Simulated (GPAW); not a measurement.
# The basis that the transmission of a Mo chain with one Si atom in line needs, part 2 of 2

How well does a Mo chain with one Si atom in line conduct at low bias, and how far do basis and functional move the answer?

GPAW 26.7.0; GPAW LCAO, PAW setups; Landauer transmission from Green's functions with principal layers (ASE), zero bias.

So far, transmission at the Fermi level (one spin): step 2 (GPAW, dzp, PBE, GPAW) 2.84; step 3 (basis szp(dzp), PBE, GPAW) 2.82; step 4 (basis sz(dzp), PBE, GPAW) 2.78; step 5 (revPBE) 2.84.

### 8. Mixing 0.15

Mixing changes the road to self-consistency, not its end. The mixing history changes the road to self-consistency, not its end.

This step: GPAW LCAO, PAW setups; Landauer transmission from Green's functions with principal layers (ASE), zero bias (GPAW 26.7.0).

The input, run.py:

```python
import json
import numpy as np
from ase import Atoms
from ase.transport.calculators import TransportCalculator
from gpaw import GPAW, FermiDirac
from gpaw.lcao.tools import get_lcao_hamiltonian
from scipy.linalg import eigh

# The junction with lead layers at both ends, along the third cell vector
device = Atoms(
    ['Mo', 'Mo', 'Mo', 'Mo', 'Mo', 'Mo', 'Mo', 'Si', 'Mo', 'Mo', 'Mo', 'Mo', 'Mo', 'Mo', 'Mo'],
    positions=[
        [4.50000, 4.50000, 1.12500],
        [4.50000, 4.50000, 3.37500],
        [4.50000, 4.50000, 5.62500],
        [4.50000, 4.50000, 7.87500],
        [4.50000, 4.50000, 10.12500],
        [4.50000, 4.50000, 12.37500],
        [4.50000, 4.50000, 14.62500],
        [4.50000, 4.50000, 16.82660],
        [4.50000, 4.50000, 19.02820],
        [4.50000, 4.50000, 21.27820],
        [4.50000, 4.50000, 23.52820],
        [4.50000, 4.50000, 25.77820],
        [4.50000, 4.50000, 28.02820],
        [4.50000, 4.50000, 30.27820],
        [4.50000, 4.50000, 32.52820]],
    cell=[[9.0, 0.0, 0.0], [0.0, 9.0, 0.0], [0.0, 0.0, 33.6532]],
    pbc=True)

# One principal layer of the lead: the first 5 atoms of the device
lead = Atoms(
    ['Mo', 'Mo', 'Mo', 'Mo', 'Mo'],
    positions=[
        [4.50000, 4.50000, 1.12500],
        [4.50000, 4.50000, 3.37500],
        [4.50000, 4.50000, 5.62500],
        [4.50000, 4.50000, 7.87500],
        [4.50000, 4.50000, 10.12500]],
    cell=[[9.0, 0.0, 0.0], [0.0, 9.0, 0.0], [0.0, 0.0, 11.25]],
    pbc=True)

settings = dict(mode='lcao', basis='dzp', xc='PBE', h=0.2,
                occupations=FermiDirac(0.1), maxiter=250,
                mixer=dict(beta=0.15, nmaxold=12, weight=100.0),
                convergence=dict(density=0.0001))
energies = np.arange(-2, 2 + 1e-9, 0.05)
eta = 0.0001
n1, n2 = 1, 1
# k and -k transmit alike, so half of the mesh across the current serves
mesh = [(i, j) for i in range(n1) for j in range(n2) if (i, j) <= (-i % n1, -j % n2)]
weights = np.array([1 if (i, j) == (-i % n1, -j % n2) else 2 for i, j in mesh]) / (n1 * n2)

# [... helper functions left out ...]
fermi_lead = ground_state(lead, (1, 1, 10), 'lead.txt')
fermi_device = ground_state(device, (1, 1, 3), 'device.txt')
# [... loop over the mesh left out, but for ...]
        # Shift the lead onto the potential of the device's first layer
        shift = ((H[:, 0, 0] - H0[:, 0, 0]) / S0[0, 0]).real.mean()
# [...]
kT = 8.617333e-5 * 300
bias = [0.1, 0.2, 0.5, 1.0, 1.5, 2.0]
# [... integrals and printing left out ...]
```

The run is started by

```
> OMP_NUM_THREADS=1 OPENBLAS_NUM_THREADS=1 python run.py
```

What it wrote:

```text
basis functions: device 419, principal layer 145
Fermi level: lead -2.7417 eV, device -2.7905 eV; lead shifted by -0.0032 eV
largest coupling past the next layer 2.80e-05 eV, largest misfit of the first layer 0.048 eV
  E-E_F (eV)   T (one spin)  [channel counts left out]
    -2.000    1.6194e+00
    -1.950    1.6483e+00
    -1.900    1.6777e+00
    -1.850    1.7080e+00
    -1.800    1.7393e+00
    -1.750    1.7721e+00
    -1.700    1.8034e+00
    -1.650    1.8417e+00
    -1.600    1.8795e+00
    -1.550    1.9190e+00
    -1.500    1.9675e+00
    -1.450    1.9963e+00
    -1.400    2.0371e+00
    -1.350    2.0790e+00
    -1.300    2.1219e+00
    -1.250    2.1653e+00
[...]
1.650    2.0822e+00
     1.700    1.9811e+00
     1.750    1.8635e+00
     1.800    1.7227e+00
     1.850    1.5499e+00
     1.900    1.3343e+00
     1.950    1.0638e+00
     2.000    7.5574e-01
conductance at 300 K: 2.8424 G0 a cell; thermopower -0.5589 uV/K
current from the zero-bias T(E) at 0.1 V: 22.021 uA
current from the zero-bias T(E) at 0.2 V: 44.028 uA
current from the zero-bias T(E) at 0.5 V: 109.83 uA
current from the zero-bias T(E) at 1.0 V: 218.15 uA
current from the zero-bias T(E) at 1.5 V: 323.85 uA
current from the zero-bias T(E) at 2.0 V: 425.67 uA
```

The job ended after 3.3 min (1 thread of Arm Neoverse V2, shared host; peak memory 1.5 GiB).

This step gave:

```
conductance                                    : 2.842 G₀
largest coupling past the next principal layer : 2.80e-5 eV
largest misfit of the first principal layer    : 0.04819 eV
shift that aligns the lead                     : -0.003246 eV
transmission at the Fermi level (one spin)     : 2.843
```

One spin. Transmission, zone mean against energy, zero at the Fermi level:

```tsv
energy (eV)	transmission, zone mean
-2.000	1.62
-1.800	1.74
-1.600	1.88
-1.400	2.04
-1.200	2.21
-1.000	2.37
-0.800	2.51
-0.600	2.62
-0.400	2.71
-0.200	2.79
0.000	2.84
0.200	2.87
0.350	2.88
0.400	2.88
0.600	2.86
0.800	2.82
1.000	2.76
1.200	2.64
1.400	2.45
1.600	2.17
1.800	1.72
2.000	0.756
```

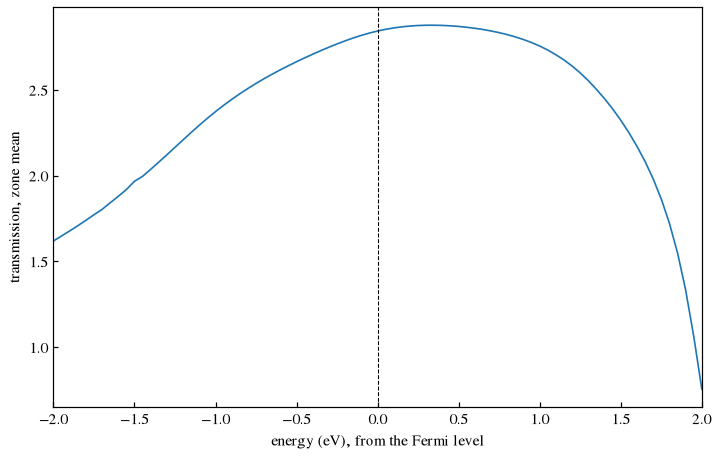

Transmission, zone mean, plotted against energy.

Not self-consistent under bias; the bias window is split evenly. Current through one cell, from the zero-bias transmission against bias:

```tsv
bias (V)	current through one cell, from the zero-bias transmission (μA)
0.100	22.0
0.200	44.0
0.500	110
1.000	218
1.500	324
2.000	426
```

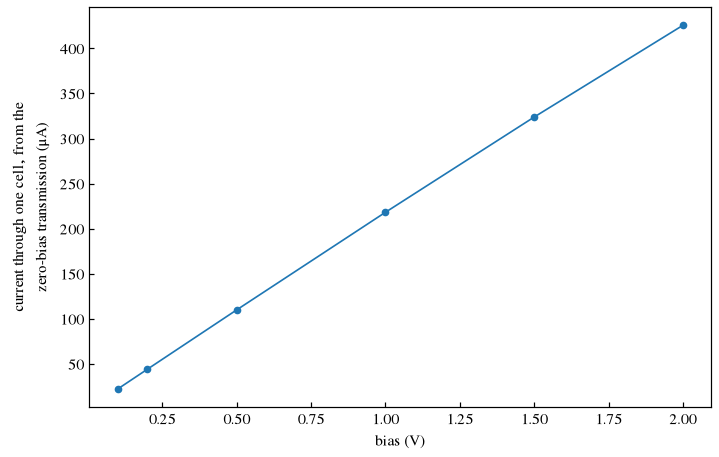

Current through one cell, from the zero-bias transmission against bias.

Transmission of the three most open eigenchannels against energy, zero at the Fermi level:

```tsv
energy (eV)	channel 1	channel 2	channel 3
-2.000	0.999	0.310	0.310
-1.500	0.997	0.481	0.481
-1.000	0.954	0.708	0.708
-0.500	0.905	0.873	0.873
0.000	0.971	0.971	0.876
0.500	0.998	0.998	0.850
1.000	0.952	0.952	0.827
1.500	0.789	0.758	0.758
2.000	0.738	0.0182	2.5e-7
```

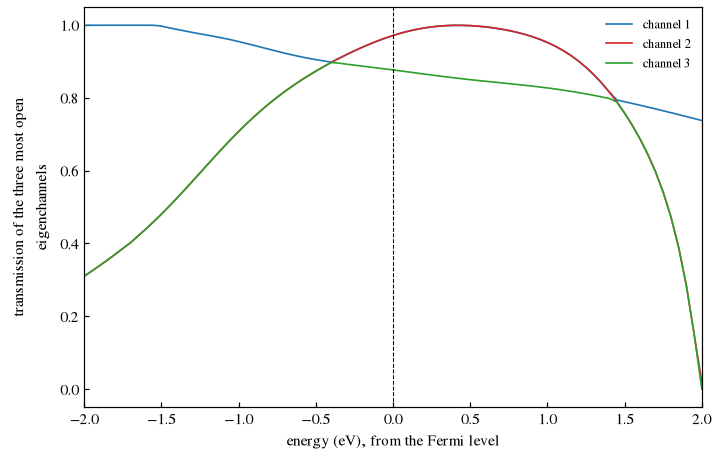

Transmission of the three most open eigenchannels, plotted against energy.

The conductance equals that of the dzp run to 0.2 %.

### 9. A second varied run

A last run, with other settings again.

run.py: that of step 8 with these lines changed.

```diff
@@ -42,5 +42,5 @@
 
-settings = dict(mode='lcao', basis='dzp', xc='PBE', h=0.2,
-                occupations=FermiDirac(0.1), maxiter=250,
-                mixer=dict(beta=0.15, nmaxold=12, weight=100.0),
+settings = dict(mode='lcao', basis='DZP', xc='PBE', h=0.2,
+                occupations=FermiDirac(0.1), maxiter=100,
+                mixer=dict(beta=0.1, nmaxold=8, weight=100.0),
                 convergence=dict(density=0.0001))
```

What it wrote:

```text
FileNotFoundError: Could not find required basis set file "Mo.DZP.basis".
```

Run time: 0.74 s. Hardware: 1 thread; peak memory 0.1 GiB.

The program refused the input before any cycle.

The program's message: “FileNotFoundError: Could not find required basis set file "Mo.DZP.basis".”

The change that led to it: basis = "DZP".

### 10. What came out

```yaml
conductance: 2.84 G₀
transmission_at_the_fermi_level_mean_of_the_spins: 2.84
thermopower: about 0 (under 1.5 μV/K)
```

In words: In the dzp basis the junction conducts 2.84 G₀ at 300 K, with T = 2.84 a spin at the Fermi level; the sz basis reaches that conductance within 10 %. At the Fermi level the three most open eigenchannels pass 0.97, 0.97 and 0.88. Measured against the first run (dzp), the nearest curve is that of dzp-revPBE (r.m.s. 0.032) and the farthest that of sz (0.23). Over the compared runs wall time goes from 85 s (sz) to 203 s (dzp-revPBE), on a shared host. The geometry was built from estimated bond lengths and not relaxed, so the numbers describe this model structure. The run had no spin polarisation, so a magnetic state, which chains and small molecules with open shells often have, wasn't tested. An evenly spaced straight chain is an idealisation: free chains tend to dimerise, zigzag or, where a band edge lies near the Fermi level, turn magnetic. The currents use the zero-bias T(E) throughout, which holds only while the bias is small against the distance to the nearest feature. The energy step is wider than the thermal energy, so the conductance and thermopower rest on interpolation of T(E).

[Logs are printed without paths, hosts, clocks, repeated set-up lines and the standing remarks that a program may print on its own settings, such as how far it seeks lower states.]

[Hosts, paths, dates, database ids (printed as entryN), source tags and the programs' standing remarks are cut or masked in the printed files.]
